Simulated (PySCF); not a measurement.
## Property calculation of GeH₃Br

GeH₃Br, SMILES [GeH3][Br], computed with CCSD/6-31G*, RHF (PySCF 2.14.0).

The geometry comes from this level: PBE0-D4/def2-TZVP.

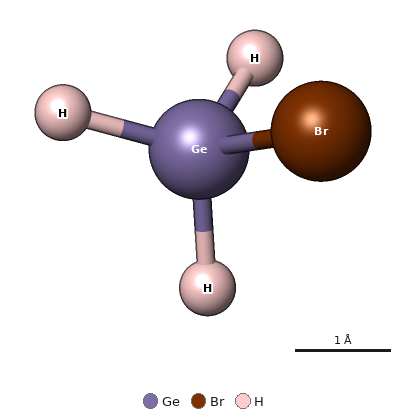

*The structure (ball-and-stick view, seen at a tilt). Sticks mark near contacts.*

Bond lengths as drawn: Br–Ge 2.31 Å and Ge–H 1.53 Å.

The input (run.py)
```python
import numpy
from pyscf import gto, scf, cc, lo

mol = gto.M(
    atom=[
    ('Ge', (0.139040, 0.013690, -0.129150)),
    ('Br', (-1.548450, -0.152490, 1.438270)),
    ('H', (0.128210, 1.452190, -0.655100)),
    ('H', (-0.172230, -0.995930, -1.238090)),
    ('H', (1.453450, -0.317450, 0.584070)),
],
    max_memory=1860,
    verbose=3,
    basis='6-31g*',
)

mf = scf.RHF(mol)
mf.conv_tol = 1e-05
mf.kernel()

mycc = cc.CCSD(mf)
mycc.kernel()
e_final = mycc.e_tot
print('E(%s) = %.9f' % ('CCSD', e_final))
dip = mf.dip_moment()
pop, q = mf.mulliken_pop()
quad = mf.quad_moment()
occ = mf.mo_coeff[:, mf.mo_occ > 0]
iaos = lo.vec_lowdin(lo.iao.iao(mol, occ), mf.get_ovlp())
c = iaos.T @ mf.get_ovlp() @ occ
pop_iao, q_iao = scf.hf.mulliken_pop(lo.iao.reference_mol(mol), (c * mf.mo_occ[mf.mo_occ > 0]) @ c.T, numpy.eye(c.shape[0]), verbose=0)
print('IAO charges', numpy.round(q_iao, 4))
dm_corr = mycc.make_rdm1(ao_repr=True)
dip_corr = mf.dip_moment(mol, dm_corr)
```

Run on 1 thread of Intel Xeon (Granite Rapids), 96 GiB of memory available, shared host.

Command:
```bash
OMP_NUM_THREADS=1 python run.py
```

The program's output
```
converged SCF energy = -4648.95525898145
E(CCSD) = -4649.510553513009  E_corr = -0.5552945315610547
E(CCSD) = -4649.510553513
Dipole moment(X, Y, Z, Debye):  1.78250,  0.17551, -1.65571
 ** Mulliken pop  **
pop of  0 Ge 1s           1.99997
pop of  0 Ge 2s           1.99973
pop of  0 Ge 3s           2.00053
pop of  0 Ge 4s           1.15769
pop of  0 Ge 5s           0.04374
pop of  0 Ge 2px          1.99980
pop of  0 Ge 2py          1.99982
pop of  0 Ge 2pz          1.99980
pop of  0 Ge 3px          1.99779
pop of  0 Ge 3py          1.99828
pop of  0 Ge 3pz          1.99786
pop of  0 Ge 4px          0.64415
pop of  0 Ge 4py          0.77435
pop of  0 Ge 4pz          0.66220
pop of  0 Ge 5px          0.03748
pop of  0 Ge 5py          0.07348
pop of  0 Ge 5pz          0.04247
pop of  0 Ge 3dxy         1.37768
pop of  0 Ge 3dyz         1.38071
pop of  0 Ge 3dz^2        1.37828
pop of  0 Ge 3dxz         1.38022
pop of  0 Ge 3dx2-y2      1.38106
pop of  0 Ge 4dxy         0.59185
pop of  0 Ge 4dyz         0.59023
pop of  0 Ge 4dz^2        0.59177
pop of  0 Ge 4dxz         0.59086
pop of  0 Ge 4dx2-y2      0.59009
pop of  0 Ge 5dxy         0.04773
pop of  0 Ge 5dyz         0.09446
pop of  0 Ge 5dz^2        0.05662
pop of  0 Ge 5dxz         0.08855
pop of  0 Ge 5dx2-y2      0.10044
pop of  1 Br 1s           1.99997
pop of  1 Br 2s           1.99963
pop of  1 Br 3s           2.00007
pop of  1 Br 4s           1.53184
pop of  1 Br 5s           0.43346
pop of  1 Br 2px          1.99980
pop of  1 Br 2py          1.99984
pop of  1 Br 2pz          1.99981
pop of  1 Br 3px          1.99762
pop of  1 Br 3py          1.99830
pop of  1 Br 3pz          1.99771
pop of  1 Br 4px          1.21327
pop of  1 Br 4py          1.35817
pop of  1 Br 4pz          1.23335
pop of  1 Br 5px          0.45572
pop of  1 Br 5py          0.59605
pop of  1 Br 5pz          0.47517
pop of  1 Br 3dxy         1.39357
pop of  1 Br 3dyz         1.39367
pop of  1 Br 3dz^2        1.39326
pop of  1 Br 3dxz         1.39335
pop of  1 Br 3dx2-y2      1.39368
pop of  1 Br 4dxy         0.58506
pop of  1 Br 4dyz         0.58498
pop of  1 Br 4dz^2        0.58532
pop of  1 Br 4dxz         0.58521
pop of  1 Br 4dx2-y2      0.58497
pop of  1 Br 5dxy         0.02291
pop of  1 Br 5dyz         0.02276
pop of  1 Br 5dz^2        0.02404
pop of  1 Br 5dxz         0.03342
pop of  1 Br 5dx2-y2      0.02551
pop of  2 H 1s            0.47401
pop of  2 H 2s            0.53228
pop of  3 H 1s            0.47401
pop of  3 H 2s            0.53227
pop of  4 H 1s            0.47401
pop of  4 H 2s            0.53228
 ** Mulliken atomic charges  **
charge of    0Ge =      0.33033
charge of    1Br =     -0.31146
charge of    2H =     -0.00629
charge of    3H =     -0.00628
charge of    4H =     -0.00629
Traceless quadrupole moment (Debye*A):

IAO charges [ 0.6582 -0.3119 -0.1154 -0.1154 -0.1154]
Dipole moment(X, Y, Z, Debye):  1.65174,  0.16263, -1.53424
```

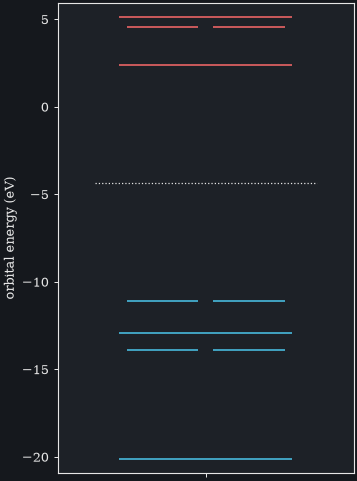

*Orbital energies near the frontier (SCF reference); the dotted line parts filled from empty levels, and levels within 0.02 eV of each other stand side by side.*

Highest filled −11.12 eV, lowest empty 2.42 eV, 13.54 eV apart.

Summary

| quantity | value |
| --- | --- |
| outcome | converged |
| total energy | −4649.510554 hartree |
| SCF energy | −4648.955259 hartree |
| correlation energy | −0.555295 hartree |
| basis functions | 70 |
| T1 diagnostic | 0.006 |
| HOMO of the SCF reference | −11.12 eV |
| LUMO of the SCF reference | 2.42 eV |
| wall time | 21 s |
| peak memory | 0.46 GiB |
